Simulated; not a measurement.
H₂MoO₄ (SMILES [O]=[Mo](=[O])([OH])[OH])

```yaml
atoms:
  - { symbol: O, position_ang: [-0.4186, -1.8743, -0.1100] }
  - { symbol: Mo, position_ang: [0.0990, -0.3102, 0.1949] }
  - { symbol: O, position_ang: [1.0860, -0.3102, 1.5488] }
  - { symbol: O, position_ang: [-1.3707, 0.7978, 0.5225] }
  - { symbol: O, position_ang: [1.0502, 0.3086, -1.2906] }
  - { symbol: H, position_ang: [-2.2747, 0.5497, 0.3120] }
  - { symbol: H, position_ang: [1.8900, 0.7705, -1.2233] }
```

Geometry: PBE0-D4/def2-TZVP; core potentials replace the inner electrons of Mo.

Method: RKS PBE0-D4/def2-TZVPP.

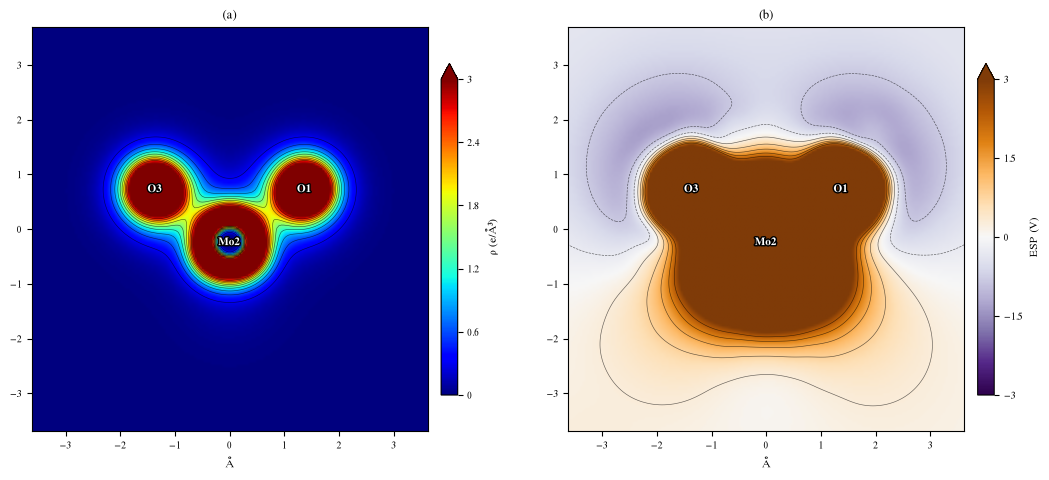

Figure 1. (a) electron density; (b) molecular electrostatic potential on the plane of atoms O1, Mo2 and O3.

**Describe what can be read from this map.**

The section cuts through O and Mo sites. Mo–O (1.68 Å): ρ is about 2 e/Å³ halfway. In this plane, outside the dense part of the molecule, the potential is most negative (−1.3 V) near O1 and O3.

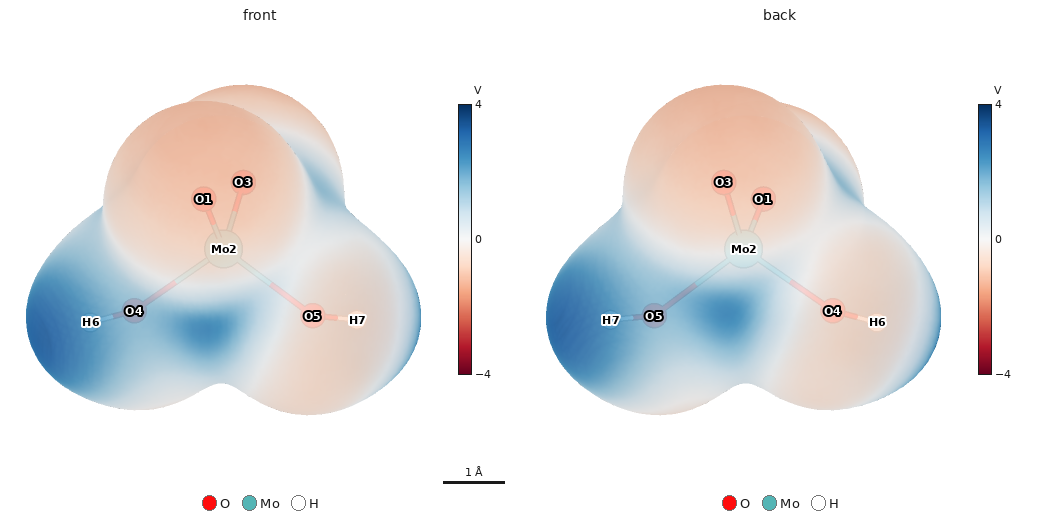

Figure 2. The molecular electrostatic potential painted on the density surface at 0.002 e/bohr³, seen from the front and from behind; red is negative and blue positive.

**Where is the surface potential most negative and most positive?**

The most negative region (about −1.2 V, or −28 kcal/mol for a unit charge) lies over O1 and O3, the most positive (about +3.2 V, or +74 kcal/mol for a unit charge) over H6 and H7.

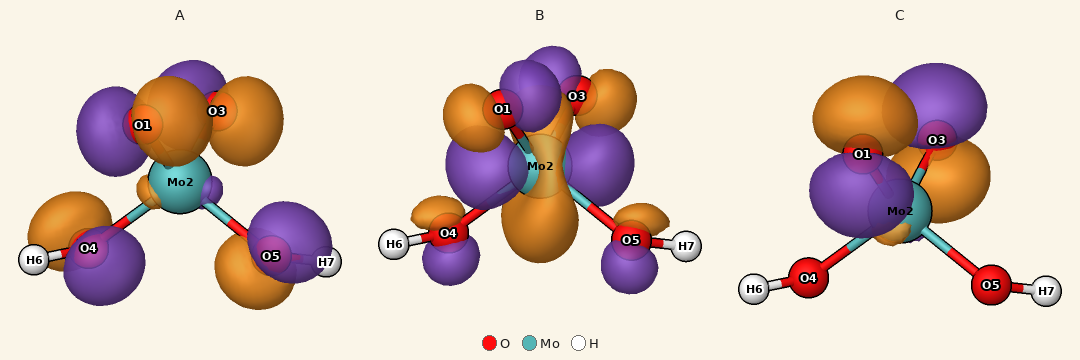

Figure 3. Three frontier orbitals at ±0.15 Å⁻³ᐟ² (orange and purple are the two phases), in no order.

**Which picture is the HOMO−1, the HOMO and the LUMO?**

A is the HOMO−1 (−9.71 eV). Its weight (Hirshfeld) is mainly on O1 (about 25 %), O3 (about 25 %), O4 (about 20 %), O5 (about 20 %) and Mo2 (about 10 %); largely a combination of lone pairs on O1, O3, O4 and O5. C is the HOMO (−9.19 eV). Its weight (Hirshfeld) is mainly on O1 (about 45 %) and O3 (about 45 %); largely a combination of lone pairs on O1 and O3. B is the LUMO (−2.15 eV). It lies mainly on Mo2 (about 60 %), O1 (about 15 %), O3 (about 15 %), O4 (about 5 %) and O5 (about 5 %).

**What is the HOMO–LUMO gap?**

7.04 eV between the orbital energies.

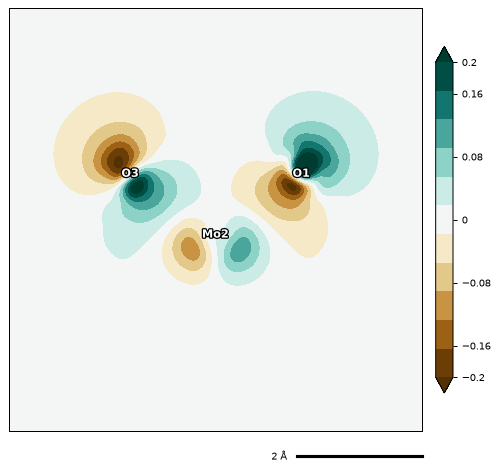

Figure 4. The HOMO−1 on the plane of atoms O1, Mo2 and O3 (values in Å⁻³ᐟ²; the overall sign is arbitrary).

**What is the character of this orbital?**

It lies mainly on O1 (about 25 %), O3 (about 25 %), O4 (about 20 %), O5 (about 20 %) and Mo2 (about 10 %); largely a combination of lone pairs on O1, O3, O4 and O5. Its energy is −9.71 eV.

Cost: a run of the PBE0-D4/def2-TZVPP single point behind this (7 atoms in its input) needed 2.3 s (wall time) on 4 threads of Arm Neoverse V1. Launch command: `dft run in.yaml --threads 4 --pin off --events-out ev --progress --plain --max-ram 10444MiB`. The host was shared, so the time is rough. The program was a development build.
